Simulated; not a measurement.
**Run report: W, geometry relaxation**

- system: W (1 atom in the cell)
- method: DFT, PBEsol, PAW with the program's default frozen-core files, scalar-relativistic, no spin polarisation

The structure was built on a prototype by a generator; it need not be a known phase. It belongs to a series of runs on one base structure; here: cell relaxed at zero pressure. Figures and captions count atoms from 1; the log counts them from 0 in places.

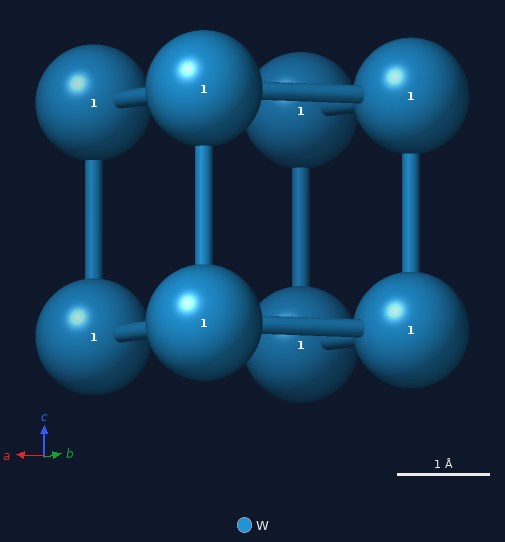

Fig. 1: The structure as given in the input (ball-and-stick view of the cell of the calculation, seen at an oblique angle; atoms are numbered from 1 in the order of the input). An atom can appear more than once, as a periodic image. Near neighbours in the periodic cell (some may lie outside the picture): W has 6 W at 2.57 Å.

Input:
```yaml
crystal:
  lattice:
    - [2.5688976685, 0.0, 0.0]
    - [0.0, 2.5688976685, 0.0]
    - [0.0, 0.0, 2.5688976685]
  atoms:
    - { symbol: W, position: [0.0, 0.0, 0.0] }
kpoints:
  mp_grid: { grid: [16, 16, 16] }
scf:
  occupations: { method: fermi_dirac, width: 0.1 }
hamiltonian:
  xc: pbesol
  pseudopotentials: { kind: paw }
output:
  forces: true
  stress: true
relax:
  f_tol: 0.005
  max_steps: 40
  cell: {}
```

Run as:
```bash
dft run input.yaml --threads 1 --pin off --max-ram 2048MiB --backend cpu --events-out ev --progress --plain --runs-dir out
```

The program's output:
```
Engine: dft, aarch64-unknown-linux-gnu
Pseudopotentials: kind: paw
Pseudopotential: W, paw, valence charge 14, recommended cutoff 420 eV (normal), W.paw
Functional definition: PBEsol
  exchange = pbesol_x
  correlation = pbesol_c
Crystal: 1 atoms, lattice volume = 16.953 Å³
Basis set: ecut = 420 eV, 341 PW (Γ), exchange–correlation on 36×36×36 points (8 copies of the dense FFT grid, shifted against one another)
Bands: 11, of which v1, the nominal top of the filled ones, is band 7 counted from 1 (6 counted from 0)
Symmetry: 48 space group operations
Space group: Pm-3m (ITA 221), of the structure as read, at distance tolerance 2.6e-5 Å
k-points: 165 of 4096
Non-local potential: W, projectors of the file, l = 0: 3, l = 1: 2, l = 2: 2, l = 3: 1
PAW form: soft (Blöchl's): semilocal exchange-correlation on the pseudo side does not see the compensation charge
PAW frozen core: W, regenerated for the run's functional, and the local potential with it (the file was generated under x = pbe(κ = 0.804, μ = 0.2195149727645171), c = pbe(β = 0.06672455060314922))
PAW one-centre angular grid: W, 590 points (default); XC on 64 Gauss nodes
Initial density: superposition of atomic densities (neutral atoms: chi_scale 0, normalization atom), corrected by the library's trained network
Initial wavefunctions: pseudopotential atomic-orbital guess
Functional: x = pbesol(κ = 0.804, μ = 0.12345679012345678), c = pbesol(β = 0.046)
SCF iter   1: F=—  HF=-10255.065471 eV  |F-HF|=—  |Δ(HF+E_count)|=         —  Δρ=4.33e-3  dr2=1.77e-3  ethr=1.77e-3  ⟨swp⟩=5.0  Hψ=9954  notcnv=0
preconditioner: auto → none  [metal: Δε(μ)=0.021 eV  Ē_g=8.380 eV  σ=0.100 eV  W_gap=0.05  n_scr=6 (ndim 8)  ℏωp=22.1 eV  f_vac=0.000  D(μ)=0.75/eV (n_scr^D=6)  sad-step TF]
SCF iter   2: F=—  HF=-10255.065261 eV  |F-HF|=—  |Δ(HF+E_count)|=   2.10e-4  Δρ=2.49e-3  dr2=5.33e-4  ethr=1.27e-5  ⟨swp⟩=1.9  Hψ=3421  notcnv=0
SCF iter   3: F=—  HF=-10255.065299 eV  |F-HF|=—  |Δ(HF+E_count)|=   3.79e-5  Δρ=2.97e-4  dr2=1.42e-5  ethr=3.81e-6  ⟨swp⟩=2.1  Hψ=2203  notcnv=0
SCF iter   4: F=—  HF=-10255.065270 eV  |F-HF|=—  |Δ(HF+E_count)|=   2.91e-5  Δρ=6.51e-5  dr2=1.65e-7  ethr=1.02e-7  ⟨swp⟩=2.9  Hψ=2846  notcnv=0
iter 5 did not close the SCF: its close was put off for the readings that it lacked (scf_convergence_deferred on its scf_iter line)
SCF iter   5: F=-10255.065270 eV  HF=-10255.065270 eV  |F-HF|=3.14e-8  |Δ(HF+E_count)|=   1.78e-7  Δρ=1.66e-5  dr2=3.73e-8  ethr=1.18e-9  ⟨swp⟩=2.0  Hψ=2836  notcnv=0
SCF iter   6: F=-10255.065270 eV  HF=-10255.065270 eV  |F-HF|=8.09e-10  |Δ(HF+E_count)|=   1.70e-8  Δρ=2.68e-6  dr2=9.85e-10  ethr=2.66e-10  ⟨swp⟩=2.0  Hψ=6105  notcnv=0
SCF 1 converged in 6 iterations: F = -10255.065270 eV  dr2 = 9.85e-10
  greatest PAW one-centre occupation: 1.000 electrons in one spin orbital (limit 2), on the W atom at site 0 (counted from 0), in its partial waves of l = 0
relax step   1: F+E_penalty+E_count = -10255.06527012 eV  Δ(F+E_penalty+E_count) = +0.000e0 eV  max|allowed force component| = 0.000e0 eV/Å  Δτ_max = 0.0000 Å  P = +12.131 GPa  Ω = 16.953 Å³  (6 SCF iters, dr2 threshold 1.00e-7 eV, accepted)
Crystal: 1 atoms, lattice volume = 18.903 Å³
Basis set: ecut = 420 eV, 365 PW (Γ), exchange–correlation on 36×36×36 points (8 copies of the dense FFT grid, shifted against one another)
Initial density: handed on by an earlier stage of this run
Initial wavefunctions: those handed on with the density
iter 1 solved again at ethr=2.42e-5 eV; its pass at ethr=3.10e-3 eV (dr2=3.39e-3 eV) is discarded
SCF iter   1: F=—  HF=-10255.047535 eV  |F-HF|=—  |Δ(HF+E_count)|=         —  Δρ=4.71e-3  dr2=3.36e-3  ethr=2.42e-5  ⟨swp⟩=1.0  Hψ=13540  notcnv=0
preconditioner: auto → none  [metal: Δε(μ)=0.015 eV  Ē_g=7.468 eV  σ=0.100 eV  W_gap=0.04  n_scr=6 (ndim 8)  ℏωp=20.9 eV  f_vac=0.000  D(μ)=0.87/eV (n_scr^D=6)]
SCF iter   2: F=—  HF=-10255.046978 eV  |F-HF|=—  |Δ(HF+E_count)|=   5.57e-4  Δρ=2.02e-3  dr2=3.85e-4  ethr=2.40e-5  ⟨swp⟩=2.2  Hψ=2214  notcnv=0
SCF iter   3: F=—  HF=-10255.047029 eV  |F-HF|=—  |Δ(HF+E_count)|=   5.08e-5  Δρ=4.84e-4  dr2=2.01e-5  ethr=2.75e-6  ⟨swp⟩=1.0  Hψ=1815  notcnv=0
SCF iter   4: F=—  HF=-10255.047022 eV  |F-HF|=—  |Δ(HF+E_count)|=   6.47e-6  Δρ=5.50e-5  dr2=1.61e-7  ethr=1.44e-7  ⟨swp⟩=1.9  Hψ=2624  notcnv=0
SCF iter   5: F=-10255.047023 eV  HF=-10255.047023 eV  |F-HF|=1.93e-10  |Δ(HF+E_count)|=   1.20e-7  Δρ=3.59e-6  dr2=1.11e-9  ethr=7.14e-10  ⟨swp⟩=4.1  Hψ=5406  notcnv=0
SCF 2 converged in 5 iterations: F = -10255.047023 eV  dr2 = 1.11e-9
relax step   2: F+E_penalty+E_count = -10255.04702255 eV  Δ(F+E_penalty+E_count) = +1.825e-2 eV  max|allowed force component| = 0.000e0 eV/Å  Δτ_max = 0.0000 Å  P = -12.665 GPa  Ω = 18.903 Å³  energy of the carried Pulay correction = -6.508e-4 eV  (5 SCF iters, dr2 threshold 1.00e-7 eV, rejected (line search))
Crystal: 1 atoms, lattice volume = 17.854 Å³
iter 1 solved again at ethr=4.77e-6 eV; its pass at ethr=3.10e-3 eV (dr2=6.67e-4 eV) is discarded
SCF iter   1: F=—  HF=-10255.094476 eV  |F-HF|=—  |Δ(HF+E_count)|=         —  Δρ=2.37e-3  dr2=7.43e-4  ethr=4.77e-6  ⟨swp⟩=1.8  Hψ=12859  notcnv=0
preconditioner: auto → none  [metal: Δε(μ)=0.015 eV  Ē_g=7.926 eV  σ=0.100 eV  W_gap=0.04  n_scr=6 (ndim 8)  ℏωp=21.5 eV  f_vac=0.000  D(μ)=0.80/eV (n_scr^D=6)]
SCF iter   2: F=—  HF=-10255.094361 eV  |F-HF|=—  |Δ(HF+E_count)|=   1.15e-4  Δρ=1.03e-3  dr2=8.89e-5  ethr=4.77e-6  ⟨swp⟩=2.3  Hψ=2239  notcnv=0
SCF iter   3: F=—  HF=-10255.094349 eV  |F-HF|=—  |Δ(HF+E_count)|=   1.18e-5  Δρ=2.37e-4  dr2=4.20e-6  ethr=6.35e-7  ⟨swp⟩=1.0  Hψ=1831  notcnv=0
SCF iter   4: F=—  HF=-10255.094354 eV  |F-HF|=—  |Δ(HF+E_count)|=   4.27e-6  Δρ=2.65e-5  dr2=3.36e-8  ethr=3.00e-8  ⟨swp⟩=2.0  Hψ=2758  notcnv=0
SCF iter   5: F=—  HF=-10255.094352 eV  |F-HF|=—  |Δ(HF+E_count)|=   1.35e-6  Δρ=1.86e-6  dr2=2.69e-10  ethr=2.40e-10  ⟨swp⟩=2.0  Hψ=2361  notcnv=0
SCF iter   6: F=-10255.094352 eV  HF=-10255.094352 eV  |F-HF|=1.82e-12  |Δ(HF+E_count)|=  2.55e-11  Δρ=1.92e-7  dr2=1.83e-12  ethr=1.00e-12  ⟨swp⟩=6.0  Hψ=7311  notcnv=0
SCF 3 converged in 6 iterations: F = -10255.094352 eV  dr2 = 1.83e-12
relax step   3: F+E_penalty+E_count = -10255.09435227 eV  Δ(F+E_penalty+E_count) = -2.908e-2 eV  max|allowed force component| = 0.000e0 eV/Å  Δτ_max = 0.0000 Å  P = -1.095 GPa  Ω = 17.854 Å³  energy of the carried Pulay correction = -3.098e-4 eV  (6 SCF iters, accepted)
Crystal: 1 atoms, lattice volume = 17.776 Å³
iter 1 solved again at ethr=5.32e-8 eV; its pass at ethr=3.10e-3 eV (dr2=7.45e-6 eV) is discarded
SCF iter   1: F=—  HF=-10255.094691 eV  |F-HF|=—  |Δ(HF+E_count)|=         —  Δρ=1.91e-4  dr2=5.00e-6  ethr=5.32e-8  ⟨swp⟩=2.0  Hψ=11931  notcnv=0
preconditioner: auto → none  [metal: Δε(μ)=0.008 eV  Ē_g=7.965 eV  σ=0.100 eV  W_gap=0.02  n_scr=6 (ndim 8)  ℏωp=21.6 eV  f_vac=0.000  D(μ)=0.80/eV (n_scr^D=6)]
SCF iter   2: F=—  HF=-10255.094666 eV  |F-HF|=—  |Δ(HF+E_count)|=   2.47e-5  Δρ=8.20e-5  dr2=5.80e-7  ethr=3.57e-8  ⟨swp⟩=2.3  Hψ=2239  notcnv=0
SCF iter   3: F=-10255.094667 eV  HF=-10255.094667 eV  |F-HF|=6.31e-9  |Δ(HF+E_count)|=   7.49e-8  Δρ=1.91e-5  dr2=2.95e-8  ethr=7.14e-10  ⟨swp⟩=4.1  Hψ=5816  notcnv=0
SCF 4 converged in 3 iterations: F = -10255.094667 eV  dr2 = 2.95e-8
relax step   4: F+E_penalty+E_count = -10255.09466656 eV  Δ(F+E_penalty+E_count) = -3.143e-4 eV  max|allowed force component| = 0.000e0 eV/Å  Δτ_max = 0.0000 Å  P = -0.081 GPa  Ω = 17.776 Å³  energy of the carried Pulay correction = -2.835e-4 eV  (3 SCF iters, dr2 threshold 1.00e-7 eV, accepted)
Crystal: 1 atoms, lattice volume = 17.770 Å³
iter 1 solved again at ethr=9.97e-10 eV; its pass at ethr=3.10e-3 eV (dr2=1.40e-7 eV) is discarded
SCF iter   1: F=—  HF=-10255.094694 eV  |F-HF|=—  |Δ(HF+E_count)|=         —  Δρ=3.33e-5  dr2=1.16e-7  ethr=9.97e-10  ⟨swp⟩=2.0  Hψ=11929  notcnv=0
preconditioner: auto → none  [metal: Δε(μ)=0.007 eV  Ē_g=7.968 eV  σ=0.100 eV  W_gap=0.02  n_scr=6 (ndim 8)  ℏωp=21.6 eV  f_vac=0.000  D(μ)=0.80/eV (n_scr^D=6)]
SCF iter   2: F=—  HF=-10255.094670 eV  |F-HF|=—  |Δ(HF+E_count)|=   2.39e-5  Δρ=1.54e-5  dr2=1.69e-8  ethr=8.26e-10  ⟨swp⟩=2.3  Hψ=2334  notcnv=0
SCF iter   3: F=-10255.094670 eV  HF=-10255.094670 eV  |F-HF|=1.38e-10  |Δ(HF+E_count)|=   7.15e-9  Δρ=3.29e-6  dr2=8.39e-10  ethr=1.17e-10  ⟨swp⟩=4.0  Hψ=5209  notcnv=0
SCF 5 converged in 3 iterations: F = -10255.094670 eV  dr2 = 8.39e-10
relax step   5: F+E_penalty+E_count = -10255.09467017 eV  Δ(F+E_penalty+E_count) = -3.612e-6 eV  max|allowed force component| = 0.000e0 eV/Å  Δτ_max = 0.0000 Å  P = -0.001 GPa  Ω = 17.770 Å³  energy of the carried Pulay correction = -2.815e-4 eV  (3 SCF iters, dr2 threshold 1.64e-8 eV, accepted)
Initial wavefunctions: pseudopotential atomic-orbital guess (no wavefunctions were taken with the density)
iter 1 solved again at ethr=2.45e-8 eV; its pass at ethr=3.10e-3 eV (dr2=3.43e-6 eV) is discarded
SCF iter   1: F=—  HF=-10255.094957 eV  |F-HF|=—  |Δ(HF+E_count)|=         —  Δρ=2.83e-4  dr2=5.52e-7  ethr=2.45e-8  ⟨swp⟩=3.3  Hψ=15249  notcnv=0
SCF iter   2: F=—  HF=-10255.094937 eV  |F-HF|=—  |Δ(HF+E_count)|=   2.01e-5  Δρ=1.41e-4  dr2=1.28e-7  ethr=3.95e-9  ⟨swp⟩=1.0  Hψ=1815  notcnv=0
SCF iter   3: F=—  HF=-10255.094938 eV  |F-HF|=—  |Δ(HF+E_count)|=   8.04e-7  Δρ=4.62e-6  dr2=8.37e-10  ethr=9.15e-10  ⟨swp⟩=1.3  Hψ=2108  notcnv=0
SCF iter   4: F=—  HF=-10255.094938 eV  |F-HF|=—  |Δ(HF+E_count)|=  5.86e-10  Δρ=1.04e-6  dr2=3.39e-11  ethr=5.98e-12  ⟨swp⟩=2.5  Hψ=2800  notcnv=0
SCF iter   5: F=-10255.094938 eV  HF=-10255.094938 eV  |F-HF|=1.09e-11  |Δ(HF+E_count)|=  2.18e-11  Δρ=2.05e-7  dr2=1.25e-12  ethr=1.00e-12  ⟨swp⟩=5.5  Hψ=6645  notcnv=0
SCF 6 converged in 5 iterations: F = -10255.094938 eV  dr2 = 1.25e-12
relax step   6: F+E_penalty+E_count = -10255.09493804 eV  Δ(F+E_penalty+E_count) = -2.679e-4 eV  max|allowed force component| = 0.000e0 eV/Å  Δτ_max = 0.0000 Å  P = -0.007 GPa  Ω = 17.770 Å³  stress off target by 6.86e-3 GPa  SCF on the basis re-selected at this cell (its energy is not comparable with the rows above)  (5 SCF iters)
```

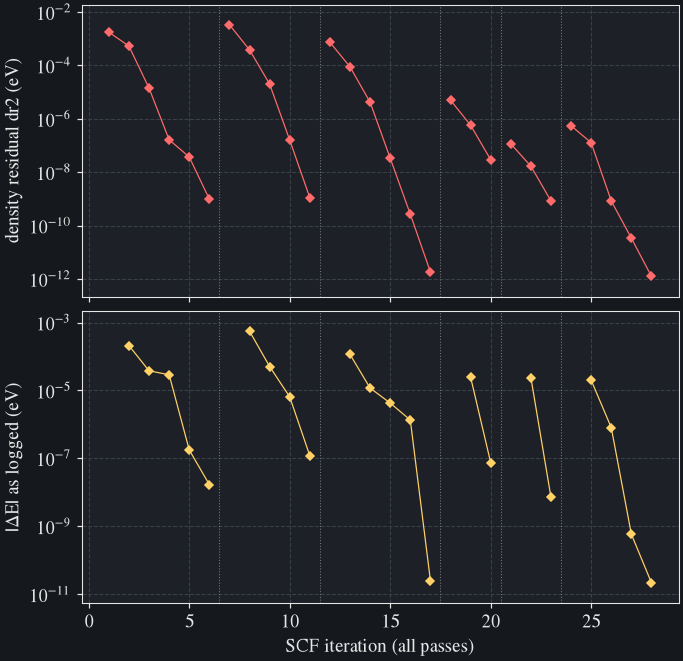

Fig. 2: Convergence of the self-consistent field: density residual dr2 and size of the energy change against the SCF iteration. The dotted lines part the SCF passes of the relaxation: geometry steps, rejected trials and re-solves on a re-selected basis. The 6 passes take 3 to 6 iterations each, 28 in all.

```
basis re-selected at this cell: Δ(F+E_penalty+E_count) = -2.679e-4 eV, ΔP = -0.006 GPa vs the last step (what re-selecting the basis moved, of the pressure what is left beyond the Pulay correction that the steps carried, after the strain that the cell walked since its last selection, with what the two solves' SCF thresholds leave and, on support functions, any second-order correction that the steps lacked; it is no measure of the basis error at this ecutwfc). This SCF's stress stands 6.86e-3 GPa from its target on what of the cell is left free (relax.cell.stress_tol is 5.00e-2 GPa) and its largest allowed force component is 0.00e0 eV/Å (relax.f_tol is 5.00e-3 eV/Å): within both
SCF converged after 5 iterations
Free energy (F): -10255.094938 eV
Harris-Foulkes:  -10255.094938 eV  (|F-HF|=1.09e-11)
Internal energy: -10255.068974 eV  (E = F + TS)
E sigma→0 (E₀):  -10255.081956 eV
Entropy (-TS):   -0.025964 eV (-25.964 meV/atom)
Fermi energy:    19.556271 eV
--- Per-component energies (eV) ---
  E_band       = -120.918537
  E_kinetic    = 449.312033
  E_local      = -739.529425  (includes V_loc(G=0)·N_el)
  E_nonlocal   = 5.725512
  E_hartree    = 264.137298
  E_xc         = -264.024634
  E_vxc        = -237.151599  (∫ρ·V_xc dr)
  E_paw        = -8436.563359  (= ΣΔE_a)
  E_vpaw       = -127.549577  (= ΣTr[D̂ρ^β])
  E_aug_tail   = -0.000060  (compensation charges beyond the density's cutoff)
  E_ewald      = -1534.348131
  E_core_change = 0.221792  (= ΣΔE_core)
  E_smearing   = -0.025964  (= −TS)
  E_closure    = 0.000000  (closes the sum)
  Σ components = -10255.094938   (vs F -10255.094938, Δ=0.00e0)
--- Forces (eV/Å), atoms counted from 1 ---
  atom   1  W     -0.00000000     0.00000000    -0.00000000
  max |Σ_I F_I| component: 8.22e-33 eV/Å
--- Stress (GPa, compression-positive) ---
       -0.006864       0.000000       0.000000
        0.000000      -0.006864      -0.000000
        0.000000      -0.000000      -0.006864
  P = ⅓ Tr σ = -0.0069 GPa (-0.069 kbar)
--- Relaxed structure (5 steps of the walk, 4 accepted, 1 SCFs on fresh bases) ---
  F+E_penalty+E_count = -10255.09493804 eV   max|allowed force component| = 0.000e0 eV/Å   (the final SCF, on the basis selected at the relaxed cell)
  cell:  # Å, volume = 17.7696 Å³
    - [2.6095092410308, 1.0251564599811223e-33, 0.0]
    - [5.115751414778595e-34, 2.6095092410308, 0.0]
    - [2.5679065925163143e-34, 0.0, 2.6095092410308]
  atoms:
    - { symbol: W, position: [0.0, 0.0, 0.0] }
```

Trajectory as extended XYZ (Å, eV, eV/Å), 6 frames, from step=1 to step=6:
```
1
Lattice="2.5689 0.0000 0.0000 0.0000 2.5689 0.0000 0.0000 0.0000 2.5689" Properties=species:S:1:pos:R:3:forces:R:3 step=1 energy=-10255.06527 pressure_GPa=12.13
W     0.0000    0.0000    0.0000    0.0000   0.0000   0.0000
1
Lattice="2.6638 0.0000 0.0000 0.0000 2.6638 0.0000 0.0000 0.0000 2.6638" Properties=species:S:1:pos:R:3:forces:R:3 step=2 energy=-10255.04702 pressure_GPa=-12.67 accepted=F
W     0.0000    0.0000    0.0000    0.0000   0.0000   0.0000
1
Lattice="2.6136 0.0000 0.0000 0.0000 2.6136 0.0000 0.0000 0.0000 2.6136" Properties=species:S:1:pos:R:3:forces:R:3 step=3 energy=-10255.09435 pressure_GPa=-1.10
W     0.0000    0.0000    0.0000    0.0000   0.0000   0.0000
1
Lattice="2.6098 0.0000 0.0000 0.0000 2.6098 0.0000 0.0000 0.0000 2.6098" Properties=species:S:1:pos:R:3:forces:R:3 step=4 energy=-10255.09467 pressure_GPa=-0.08
W     0.0000    0.0000    0.0000    0.0000   0.0000   0.0000
1
Lattice="2.6095 0.0000 0.0000 0.0000 2.6095 0.0000 0.0000 0.0000 2.6095" Properties=species:S:1:pos:R:3:forces:R:3 step=5 energy=-10255.09467 pressure_GPa=-0.00
W     0.0000    0.0000    0.0000    0.0000   0.0000   0.0000
1
Lattice="2.6095 0.0000 0.0000 0.0000 2.6095 0.0000 0.0000 0.0000 2.6095" Properties=species:S:1:pos:R:3:forces:R:3 step=6 energy=-10255.09494 pressure_GPa=-0.01
W     0.0000    0.0000    0.0000    0.0000   0.0000   0.0000
```

Summary:

- outcome: converged
- space group (tolerance 0.01 Å): Pm-3m (221)
- electrons treated: 14
- free energy: −10255.0949 eV
- Fermi energy: 19.556 eV
- pressure: −0.01 GPa
- final volume: 17.77 Å³
- largest force (length of the vector) at the end: under 0.001 eV/Å
- final cell: a = 2.610 Å, b = 2.610 Å, c = 2.610 Å, α = 90.00°, β = 90.00°, γ = 90.00°
- hardware: 1 thread of Arm Neoverse V1, 112 GiB of memory available, shared host
- wall time: 11 s
- peak memory: 0.3 GiB

Remarks:

Spin–orbit coupling is left out, which matters for W.
